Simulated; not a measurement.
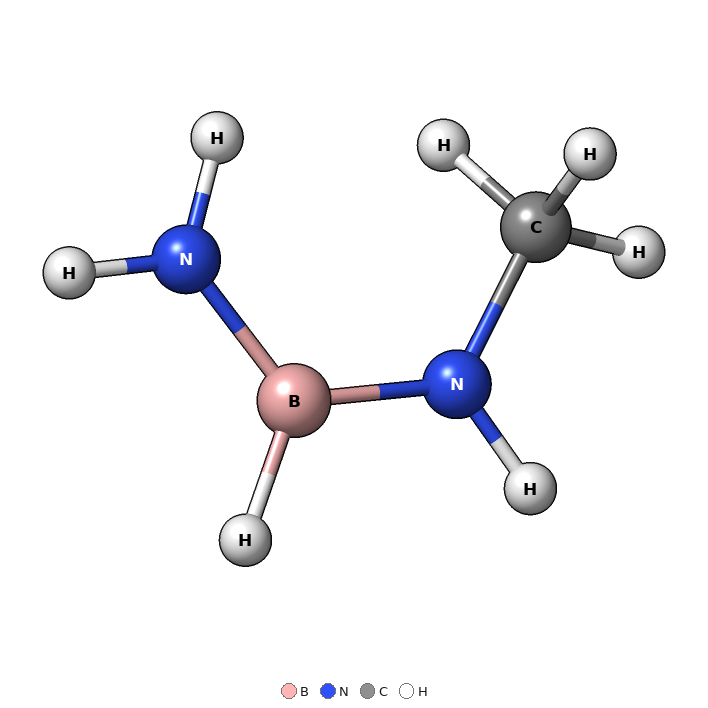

Harmonic vibrations computed with RKS PBE0-D4/def2-TZVP at a stationary point of the same level.

Q: Is this a minimum or a saddle point?

A: A minimum: no imaginary frequency, and the lowest mode lies at 70 cm⁻¹.

Q: List the wavenumbers.

A: 27 modes: 70, 232, 252, 380, 458, 550, 577, 876, 910, 953, 1116, 1129, 1144, 1225, 1408, 1461, 1488, 1499, 1534, 1636, 2598, 3009, 3068, 3116, 3643, 3683, 3745 cm⁻¹.

Cost: the PBE0-D4/def2-TZVP vibrational analysis behind this (11 atoms in its input) took 76 s of wall time on 4 threads of Arm Neoverse V1. The host was shared, and the program was a development build.
